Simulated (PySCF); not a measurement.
**C2F2O2: one change and its effect**

System: C2F2O2 (Oxalyl fluoride), SMILES O=C(F)C(=O)F.
Method of run 1: TDDFT PBE0/6-31G*, vertical, gas phase, core orbitals frozen in the response (PySCF 2.14.0).

The geometry comes from this level: PBE0-D3(BJ)/def2-SVP. Text and figures count atoms from 1; the logs count them from 0 in places.

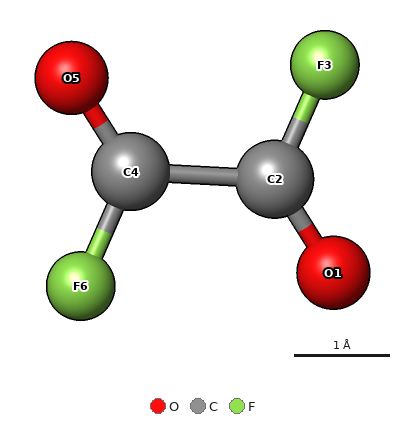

Figure 1. The input geometry (ball-and-stick view, seen on its broad side; atoms are numbered from 1 in the order of the input).

### Input file, run 1
```
{"job": {"kind": "uv", "xc": "PBE0", "basis": "6-31G*"}, "charge": 0, "multiplicity": 1}
O     -1.360164    -0.864738    -0.659736
C     -0.755611    -0.025665    -0.095978
F     -1.306398     1.022232     0.479579
C      0.763248     0.016152     0.081648
O      1.368298     0.846763     0.657378
F      1.314501    -1.024179    -0.506884
```

The first line tells a small driver script what to run in PySCF; the rest is the geometry in Å.

Launched with:
```bash
OMP_NUM_THREADS=1 python <driver script> task.json out
```

Hardware: 1 CPU thread, shared host.

### Output (run 1)
```
coarse grid: 6520 points
cycle   1  E = -425.6132469656  dE =  1.367e+00  |g| = 1.261e+00  |ddm| = 2.866e+00
cycle   2  E = -424.5844136527  dE =  1.029e+00  |g| = 2.690e+00  |ddm| = 2.397e+00
cycle   3  E = -425.9118714952  dE = -1.327e+00  |g| = 2.391e-01  |ddm| = 1.740e+00
cycle   4  E = -425.9178792801  dE = -6.008e-03  |g| = 1.437e-01  |ddm| = 2.373e-01
cycle   5  E = -425.9213309252  dE = -3.452e-03  |g| = 1.380e-02  |ddm| = 8.882e-02
cycle   6  E = -425.9213714288  dE = -4.050e-05  |g| = 3.695e-03  |ddm| = 1.190e-02
cycle   7  E = -425.9213739417  dE = -2.513e-06  |g| = 6.703e-04  |ddm| = 2.610e-03
final grid: 68040 points
cycle   8  E = -425.8991452088  dE =  6.064e-06  |g| = 1.182e-02  |ddm| = 1.453e-02
cycle   9  E = -425.8990696742  dE =  7.553e-05  |g| = 2.338e-02  |ddm| = 2.063e-02
cycle  10  E = -425.8991706605  dE = -1.010e-04  |g| = 1.462e-03  |ddm| = 1.406e-02
cycle  11  E = -425.8991710069  dE = -3.464e-07  |g| = 5.597e-05  |ddm| = 8.999e-04
cycle  12  E = -425.8991710074  dE = -5.240e-10  |g| = 2.192e-05  |ddm| = 5.372e-05
converged SCF energy = -425.8991710074

Static polarisability (au): isotropic 23.598, principal 14.081 23.244 33.468

Singlet excitations
state   eV       nm        f      main configurations
  1   4.3384    285.8   0.00074   H->L 0.99
  2   5.8090    213.4   0.00000   H-1->L 0.95
  3   7.2157    171.8   0.00005   H-4->L 0.99
  4   8.0346    154.3   0.17758   H-2->L 0.93
  5   8.0726    153.6   0.00032   H-3->L 0.96
  6   8.5122    145.7   0.00005   H->L+1 0.58, H-5->L 0.37
  7   8.8363    140.3   0.00007   H-5->L 0.61, H->L+1 0.36
  8   9.8152    126.3   0.01363   H-6->L 0.94
  9  10.2241    121.3   0.00068   H-1->L+1 0.93
 10  10.3693    119.6   0.00013   H-8->L 0.97

Triplet excitations (Tamm-Dancoff, eV): 3.7037 5.2553 5.4712 5.8814
```

For run 2 the input was changed thus:
```diff
-"basis": "6-31G*"
+"basis": "def2-SVP"
```

Predict how the results change.

The total energy of run 2 is 196.8 kcal/mol higher, which measures the change of settings and not a stability. The HOMO goes from −9.30 to −9.51 eV. The LUMO goes from −2.86 to −3.07 eV. The strongest computed line goes from 8.03 to 8.07 eV (the strongest in each run, whichever transition that is). The SCF takes 13 iterations against 12.

### Output (run 2)
```
coarse grid: 6520 points
cycle   1  E = -425.2057447925  dE =  1.325e+00  |g| = 1.265e+00  |ddm| = 2.929e+00
cycle   2  E = -424.1641678315  dE =  1.042e+00  |g| = 2.701e+00  |ddm| = 2.602e+00
cycle   3  E = -425.5069860309  dE = -1.343e+00  |g| = 2.416e-01  |ddm| = 1.871e+00
cycle   4  E = -425.5132569461  dE = -6.271e-03  |g| = 1.453e-01  |ddm| = 2.532e-01
cycle   5  E = -425.5167974782  dE = -3.541e-03  |g| = 1.337e-02  |ddm| = 9.219e-02
cycle   6  E = -425.5168351603  dE = -3.768e-05  |g| = 3.634e-03  |ddm| = 1.233e-02
cycle   7  E = -425.5168375522  dE = -2.392e-06  |g| = 6.958e-04  |ddm| = 2.728e-03
final grid: 68040 points
cycle   8  E = -425.5855885373  dE =  3.942e-06  |g| = 1.226e-02  |ddm| = 1.624e-02
cycle   9  E = -425.5855026351  dE =  8.590e-05  |g| = 2.471e-02  |ddm| = 2.326e-02
cycle  10  E = -425.5856159620  dE = -1.133e-04  |g| = 1.180e-03  |ddm| = 1.594e-02
cycle  11  E = -425.5856161820  dE = -2.200e-07  |g| = 1.236e-04  |ddm| = 7.909e-04
cycle  12  E = -425.5856161847  dE = -2.704e-09  |g| = 3.352e-05  |ddm| = 1.249e-04
cycle  13  E = -425.5856161850  dE = -2.402e-10  |g| = 4.901e-06  |ddm| = 3.074e-05
converged SCF energy = -425.5856161850

Static polarisability (au): isotropic 22.907, principal 14.088 22.088 32.544

Singlet excitations
state   eV       nm        f      main configurations
  1   4.3409    285.6   0.00090   H->L 0.99
  2   5.8252    212.8   0.00000   H-1->L 0.94
  3   7.2611    170.8   0.00005   H-4->L 0.99
  4   8.0732    153.6   0.18243   H-2->L 0.93
  5   8.1114    152.9   0.00032   H-3->L 0.95
  6   8.5204    145.5   0.00006   H->L+1 0.58, H-5->L 0.37
  7   8.8578    140.0   0.00007   H-5->L 0.61, H->L+1 0.36
  8   9.7693    126.9   0.01510   H-6->L 0.96
  9  10.2431    121.0   0.00045   H-1->L+1 0.95
 10  10.2760    120.7   0.00003   H-8->L 0.98

Triplet excitations (Tamm-Dancoff, eV): 3.6988 5.2611 5.4715 5.8963
```

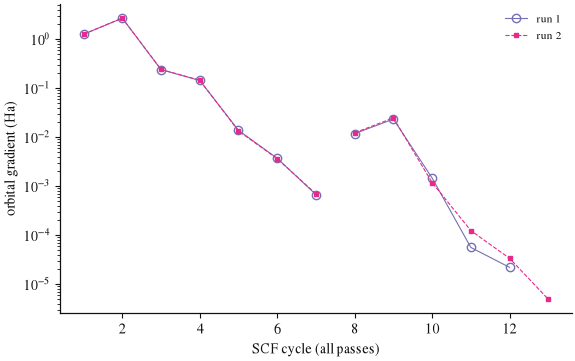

Figure 2. Convergence of the two runs: orbital gradient against the SCF cycle. A break in a curve parts two SCF passes (coarse and final grid). Run 1 takes 12 cycles in all, and run 2 takes 13.

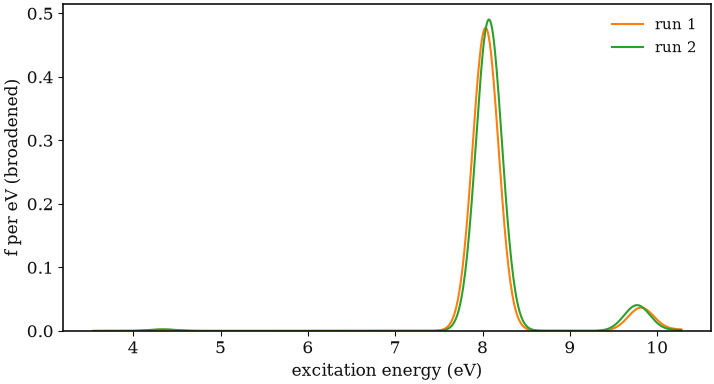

Figure 3. Absorption of the two runs from their computed states, each broadened by a Gaussian of 0.35 eV full width; the range ends where the shorter list of states ends.

### The two runs side by side

| quantity | run 1 | run 2 |
| --- | --- | --- |
| outcome | converged | converged |
| total energy (hartree) | −425.899171 | −425.585616 |
| HOMO (eV) | −9.30 | −9.51 |
| LUMO (eV) | −2.86 | −3.07 |
| dipole moment (D) | 0.01 | 0.01 |
| lowest excitation (eV) | 4.34 | 4.34 |
| SCF iterations | 12 | 13 |
| strongest computed line (eV) | 8.03 | 8.07 |
| basis functions | 84 | 84 |
| wall time (shared host) | 3.7 s | 3.8 s |

Hardware used for the timed runs behind this: one thread of AMD EPYC 7R43. The machines were shared with other jobs.
